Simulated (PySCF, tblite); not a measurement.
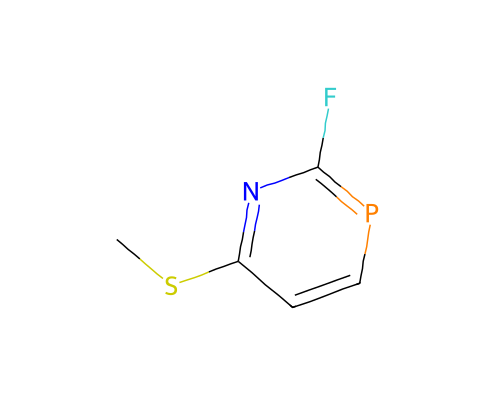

A structural formula.

Give its SMILES.

Answer. CSc1ccpc(F)n1

Give the formula, hydrogens included.

Answer. C5H5FNPS.

An optimisation with GFN2-xTB gave a structure of which point group?

Answer. Cs. Other conformers may differ.

The parts below concern this one geometry. Atoms keep their numbers from picture to picture. The geometry was computed by an optimisation with GFN2-xTB. A GFN2-xTB frequency run at this geometry shows a minimum.

### Geometry

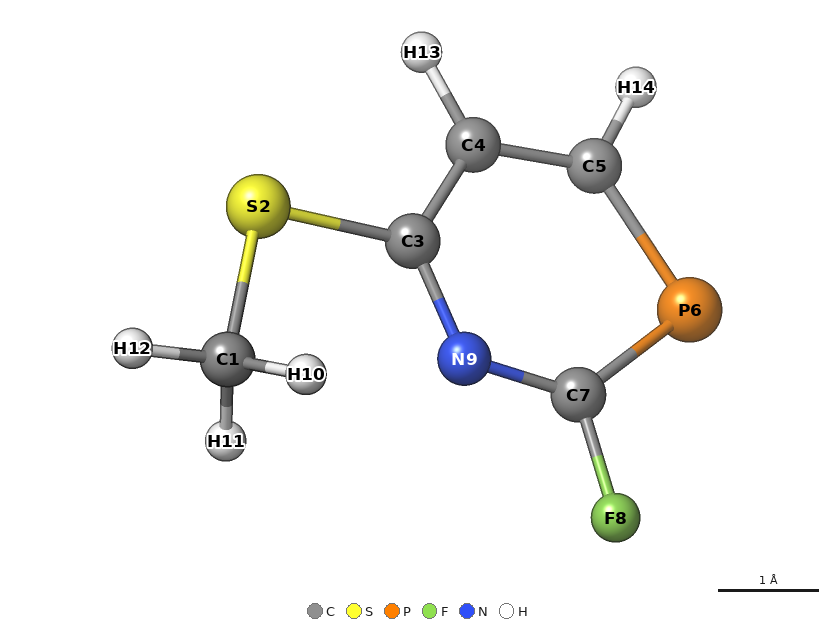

A GFN2-xTB frequency run at this geometry shows a minimum.

Which atoms are bonded, and how long are the bonds?

```
  bond  length (Å)     order
 C1–S2       1.811    single
C1–H10       1.085    single
C1–H11       1.085    single
C1–H12       1.085    single
 S2–C3       1.748    single
 C3–C4       1.398  aromatic
 C3–N9       1.323  aromatic
 C4–C5       1.373  aromatic
C4–H13       1.080    single
 C5–P6       1.746  aromatic
C5–H14       1.083    single
 P6–C7       1.750  aromatic
 C7–F8       1.347    single
 C7–N9       1.299  aromatic
```

### Charges

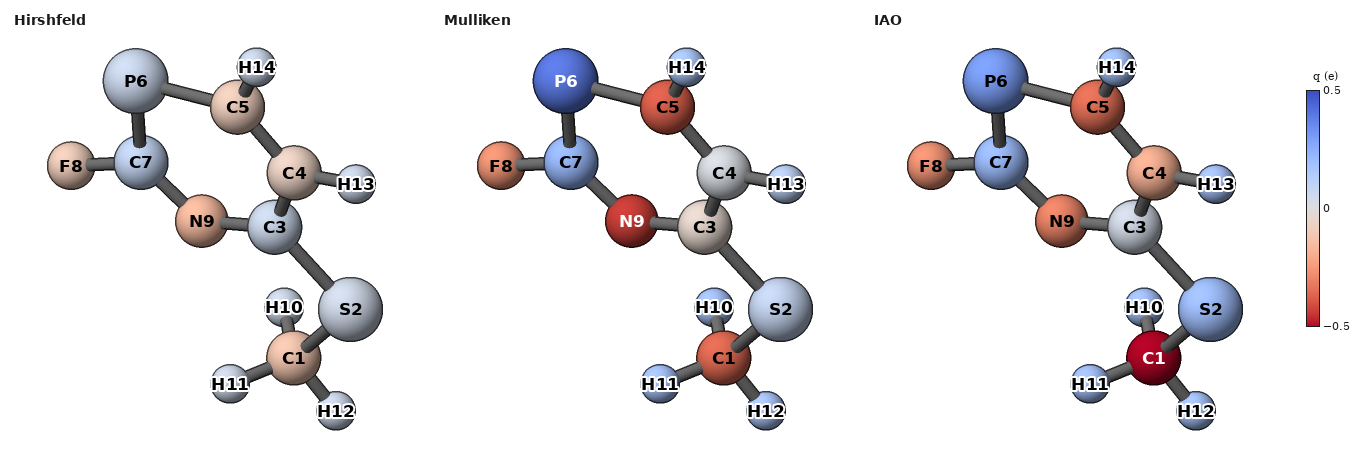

Atomic charges of one calculation by 3 schemes, on one colour scale. A GFN2-xTB frequency run at this geometry shows a minimum. Level of theory: PBE0/pcSseg-1 (PySCF 2.14.0).

On which atom do the schemes disagree most?

Answer. On C1 (from −0.50 to −0.12 e).

List the charges (e), one line for each set of equivalent atoms.

| atom | Hirshfeld | Mulliken | IAO |
| --- | --- | --- | --- |
| C1 | −0.12 | −0.35 | −0.50 |
| S2 | 0.04 | 0.08 | 0.19 |
| C3 | 0.06 | −0.04 | 0.04 |
| C4 | −0.07 | 0.02 | −0.19 |
| C5 | −0.09 | −0.37 | −0.34 |
| P6 | 0.06 | 0.39 | 0.29 |
| C7 | 0.09 | 0.21 | 0.20 |
| F8 | −0.09 | −0.26 | −0.26 |
| N9 | −0.15 | −0.43 | −0.30 |
| H10, H11 | 0.05 | 0.16 | 0.17 |
| H12 | 0.06 | 0.16 | 0.17 |
| H13 | 0.05 | 0.11 | 0.17 |
| H14 | 0.06 | 0.15 | 0.18 |

### Electronic properties

A GFN2-xTB frequency run at this geometry shows a minimum. Method: PBE0/pcSseg-1, gas phase (PySCF 2.14.0).

What is the HOMO energy (Kohn–Sham orbital)?

Answer. −6.59 eV.

Give the LUMO energy (Kohn–Sham orbital) at this level.

Answer. −1.98 eV.

Estimate the dipole moment.

Answer. 2.17 D.

### NMR shielding

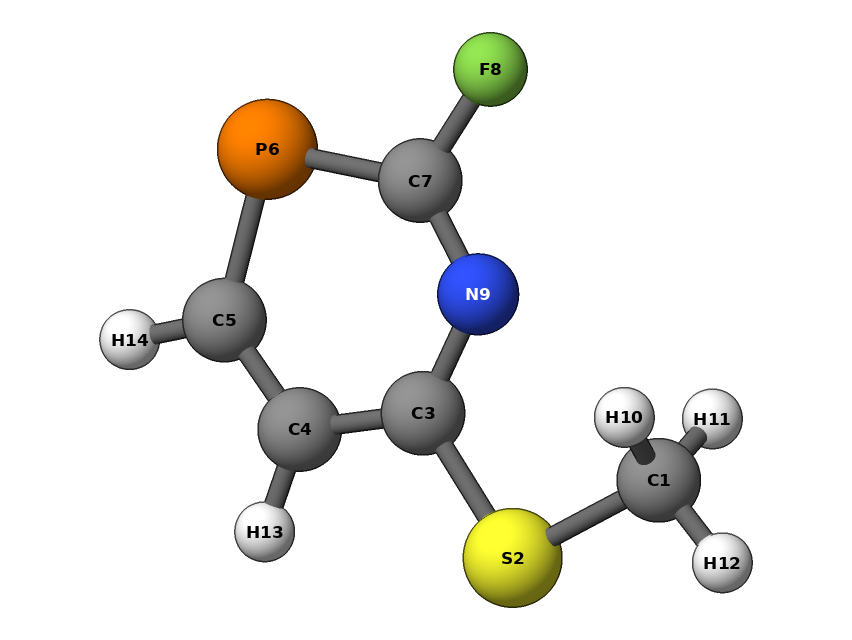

A GFN2-xTB frequency run at this geometry shows a minimum. Method: GIAO PBE0/pcSseg-1 NMR shielding, non-relativistic, gas phase (PySCF 2.14.0). Principal shieldings σ11 ≤ σ22 ≤ σ33, span Ω = σ33 − σ11, skew κ = 3(σiso − σ22)/Ω.

Give the shielding tensors of the P atoms.

```json
{"atom": "P6", "σ11": "5.8", "σ22": "102.4", "σ33": "525.5", "σiso": "211.2", "Ω": "519.7", "κ": "0.63"}
```

Shieldings and span in ppm.

Mulliken values depend strongly on the basis set and can even reverse the polarity of a bond. The geometry is semi-empirical. Around P such bond lengths and angles can be off by a tenth of an ångström or more and by several degrees, and values that hang on the shape move with them.

Time and hardware: one of the runs behind this, the PBE0/pcSseg-1 NMR shielding run (14 atoms in its input), needed 29 s of wall time on one thread (processor not recorded).
